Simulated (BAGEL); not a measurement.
# triplet CH2N2 at 4 levels

Aim: a comparison of 4 runs (ROHF/6-31G*, UHF/6-31G*, ROHF/def2-TZVP, UHF/def2-TZVP) of triplet CH2N2. 

Program for the calculation: BAGEL 1.2.2.

1 further run of the same task is left out (set aside as unsound or not needed).

## Step 1: Starting point

CH2N2: 5 atoms, total charge 0, spin state triplet. SMILES of the parent species: `N=C=N`. The shape is that of a PBE0-D4/def2-TZVP optimisation. That shape belongs to the parent species and isn't relaxed for this state.

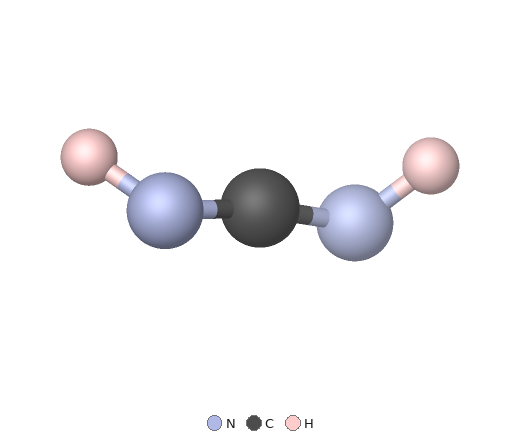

The structure, seen from a chosen angle (nitrogen light blue, carbon dark grey, hydrogen pink).

## Step 2: A single-point energy at ROHF/6-31G(d) (density fitting with cc-pvqz-jkfit, spherical functions) (run 1)

job.json

```json
{ "bagel": [

{
  "title": "molecule",
  "basis": "6-31gs.json",
  "df_basis": "cc-pvqz-jkfit",
  "angstrom": true,
  "geometry": [
    { "atom": "N", "xyz": [   -1.223010,   -0.197100,   -0.034990 ] },
    { "atom": "C", "xyz": [   -0.008090,   -0.139620,   -0.075660 ] },
    { "atom": "N", "xyz": [    1.197320,   -0.245880,   -0.204970 ] },
    { "atom": "H", "xyz": [   -1.767940,    0.622550,   -0.262140 ] },
    { "atom": "H", "xyz": [    1.801730,   -0.039940,    0.577760 ] }
  ]
},
{
  "title": "rohf",
  "nopen": 2
},
{
  "title": "print",
  "file": "orbitals.molden",
  "orbitals": true
}

]}
```

The basis set 6-31G* is read from a file made from the Basis Set Exchange's data (not shown).

Started as:

```
$ BAGEL_NUM_THREADS=1 BAGEL job.json > job.out
```

The log of the run:

```text
* using 1 threads per process

  ===============================================================
  ===============================================================

  *** Geometry ***

  { "atom" : "N", "xyz" : [     -2.311154,     -0.372465,     -0.066122 ] },
  { "atom" : "C", "xyz" : [     -0.015288,     -0.263844,     -0.142977 ] },
  { "atom" : "N", "xyz" : [      2.262607,     -0.464646,     -0.387337 ] },
  { "atom" : "H", "xyz" : [     -3.340922,      1.176449,     -0.495373 ] },
  { "atom" : "H", "xyz" : [      3.404776,     -0.075476,      1.091808 ] },

  Number of auxiliary basis functions:      420

  Since a DF basis is specified, we compute 2- and 3-index integrals:
    o Being stored without compression. Storage requirement is 0.007 GB

  Number of basis functions:       46
  Number of electrons      :       22

    * METHOD: MOLECULE                             0.12

  *** Open-shell HF ***

  === Nuclear Repulsion ===
    60.3799603032

      * DIIS with orbital gradients will be used.

  === ROHF iteration (6-31gs.json) ===
      0       -147.57861995          0.04206911           0.03
      1       -147.66297490          0.02000994           0.02
      2       -147.67697821          0.00858211           0.03
      3       -147.68137205          0.00275613           0.03
      4       -147.68240333          0.00094575           0.03
      5       -147.68272659          0.00039716           0.03
      6       -147.68282812          0.00007743           0.03
      7       -147.68289390          0.00004133           0.03
      8       -147.68289788          0.00002260           0.02
      9       -147.68290111          0.00001302           0.03
[... 21 lines of this table left out ...]
     31       -147.68290208          0.00000002           0.03
     32       -147.68290208          0.00000001           0.03
     33       -147.68290208          0.00000001           0.03
     34       -147.68290208          0.00000001           0.03
    * SCF iteration converged.

    * S^2 (ROHF) is 2.0000

    * Permanent dipole moment:
           (   -0.025077,    -0.425388,    -0.230828) a.u.

    * METHOD: ROHF                                 1.00

    * METHOD: PRINT                                0.01

  ===============================================================
```

Run time: 1.2 s. Hardware: 1 thread of Arm Neoverse V1, shared host.

## Step 3: A single-point energy at UHF/6-31G(d) (density fitting with cc-pvqz-jkfit, spherical functions) (run 2)

input.json

```json
{ "bagel": [

{
  "title": "molecule",
  "basis": "6-31gs.json",
  "df_basis": "cc-pvqz-jkfit",
  "angstrom": true,
  "geometry": [
    { "atom": "N", "xyz": [      -1.223010,      -0.197100,      -0.034990 ] },
    { "atom": "C", "xyz": [      -0.008090,      -0.139620,      -0.075660 ] },
    { "atom": "N", "xyz": [       1.197320,      -0.245880,      -0.204970 ] },
    { "atom": "H", "xyz": [      -1.767940,       0.622550,      -0.262140 ] },
    { "atom": "H", "xyz": [       1.801730,      -0.039940,       0.577760 ] }
  ]
},

{ "title": "uhf", "charge": 0, "nopen": 2 },

{ "title": "print", "file": "orbitals.molden", "orbitals": true }

]}
```

The basis set 6-31G* is read from a file made from the Basis Set Exchange's data (not shown).

Started as:

```
$ BAGEL_NUM_THREADS=1 BAGEL input.json > input.out
```

The log of the run:

```text
* using 1 threads per process

  ===============================================================
  ===============================================================

  *** Geometry ***

  { "atom" : "N", "xyz" : [     -2.311154,     -0.372465,     -0.066122 ] },
  { "atom" : "C", "xyz" : [     -0.015288,     -0.263844,     -0.142977 ] },
  { "atom" : "N", "xyz" : [      2.262607,     -0.464646,     -0.387337 ] },
  { "atom" : "H", "xyz" : [     -3.340922,      1.176449,     -0.495373 ] },
  { "atom" : "H", "xyz" : [      3.404776,     -0.075476,      1.091808 ] },

  Number of auxiliary basis functions:      420

  Since a DF basis is specified, we compute 2- and 3-index integrals:
    o Being stored without compression. Storage requirement is 0.007 GB

  Number of basis functions:       46
  Number of electrons      :       22

    * METHOD: MOLECULE                             0.12

  *** Open-shell HF ***

  === Nuclear Repulsion ===
    60.3799603032

      * DIIS with orbital gradients will be used.

  === UHF iteration (6-31gs.json) ===
      0       -147.57861995          0.04206911           0.03
      1       -147.67034916          0.01973426           0.03
      2       -147.68557632          0.00816099           0.03
      3       -147.68939386          0.00264730           0.04
      4       -147.69044411          0.00084563           0.04
      5       -147.69064774          0.00036355           0.05
      6       -147.69070867          0.00009064           0.04
      7       -147.69071628          0.00005665           0.03
      8       -147.69072074          0.00002910           0.03
      9       -147.69072137          0.00001657           0.04
[... 56 lines of this table left out ...]
     66       -147.69072164          0.00000002           0.03
     67       -147.69072164          0.00000002           0.03
     68       -147.69072164          0.00000001           0.03
     69       -147.69072164          0.00000001           0.03
    * SCF iteration converged.

    * S^2 (UHF) is 2.0142

    * Permanent dipole moment:
           (   -0.022721,    -0.430113,    -0.231936) a.u.

    * METHOD: UHF                                  1.98

    * METHOD: PRINT                                0.01

  ===============================================================
```

Run time: 2.2 s. Hardware: 1 thread of Arm Neoverse V1, shared host.

Run 3 isn't shown in full; the table further down has it.

## Step 4: The energy at UHF/def2-TZVP (density fitting with cc-pvqz-jkfit) (run 4)

job.json

```json
{ "bagel" : [

{
  "title" : "molecule",
  "basis" : "def2-tzvp.json",
  "df_basis" : "cc-pvqz-jkfit",
  "angstrom" : "true",
  "geometry" : [
    { "atom" : "N", "xyz" : [   -1.223010,   -0.197100,   -0.034990 ] },
    { "atom" : "C", "xyz" : [   -0.008090,   -0.139620,   -0.075660 ] },
    { "atom" : "N", "xyz" : [    1.197320,   -0.245880,   -0.204970 ] },
    { "atom" : "H", "xyz" : [   -1.767940,    0.622550,   -0.262140 ] },
    { "atom" : "H", "xyz" : [    1.801730,   -0.039940,    0.577760 ] }
  ]
},
{ "title" : "uhf", "nopen" : 2 },
{ "title" : "print", "file" : "orbitals.molden", "orbitals" : "true" }

]}
```

The basis set def2-TZVP is read from a file made from the Basis Set Exchange's data (not shown).

Started as:

```
$ BAGEL_NUM_THREADS=1 BAGEL job.json > job.out
```

The log of the run:

```text
* using 1 threads per process

  ===============================================================
  ===============================================================

  *** Geometry ***

  { "atom" : "N", "xyz" : [     -2.311154,     -0.372465,     -0.066122 ] },
  { "atom" : "C", "xyz" : [     -0.015288,     -0.263844,     -0.142977 ] },
  { "atom" : "N", "xyz" : [      2.262607,     -0.464646,     -0.387337 ] },
  { "atom" : "H", "xyz" : [     -3.340922,      1.176449,     -0.495373 ] },
  { "atom" : "H", "xyz" : [      3.404776,     -0.075476,      1.091808 ] },

  Number of auxiliary basis functions:      420

  Since a DF basis is specified, we compute 2- and 3-index integrals:
    o Being stored without compression. Storage requirement is 0.037 GB

  Number of basis functions:      105
  Number of electrons      :       22

    * METHOD: MOLECULE                             0.18

  *** Open-shell HF ***

  === Nuclear Repulsion ===
    60.3799603032

      * DIIS with orbital gradients will be used.

  === UHF iteration (def2-tzvp.json) ===
      0       -147.64543745          0.03014524           0.08
      1       -147.73884722          0.01305353           0.09
      2       -147.75434433          0.00547167           0.08
      3       -147.75783146          0.00166372           0.09
      4       -147.75890967          0.00059418           0.08
      5       -147.75910319          0.00027993           0.08
      6       -147.75919034          0.00009021           0.08
      7       -147.75920507          0.00006160           0.09
      8       -147.75921637          0.00002960           0.08
      9       -147.75921778          0.00001883           0.09
[... 44 lines of this table left out ...]
     54       -147.75921868          0.00000003           0.08
     55       -147.75921868          0.00000002           0.08
     56       -147.75921868          0.00000002           0.08
     57       -147.75921868          0.00000001           0.08
    * SCF iteration converged.

    * S^2 (UHF) is 2.0220

    * Permanent dipole moment:
           (   -0.017879,    -0.370724,    -0.199202) a.u.

    * METHOD: UHF                                  4.76

    * METHOD: PRINT                                0.03

  ===============================================================
```

Run time: 5.1 s. Hardware: 1 thread of Arm Neoverse V1, shared host.

## Step 5: The series

```csv
run,level,energy (Eh),dipole moment (D),⟨S²⟩,wall time
1,"ROHF/6-31G* (density fitting with cc-pvqz-jkfit, spherical functions)",-147.682902,1.23,2.000,1.2 s
2,"UHF/6-31G* (density fitting with cc-pvqz-jkfit, spherical functions)",-147.690722,1.24,2.014,2.2 s
3,ROHF/def2-TZVP (density fitting with cc-pvqz-jkfit),-147.749594,1.02,2.000,3.3 s
4,UHF/def2-TZVP (density fitting with cc-pvqz-jkfit),-147.759219,1.07,2.022,5.1 s
```

## Step 6: Outcome

```
            quantity          value
 run 4: total energy  -147.75922 Eh
run 4: dipole moment         1.07 D
         run 4: ⟨S²⟩          2.022
```

The dipole moment (its size) runs from 1.02 D (ROHF/def2-TZVP) to 1.24 D (UHF/6-31G*). The two ends differ in method and basis. All runs together took 12 s, the longest 5.1 s.
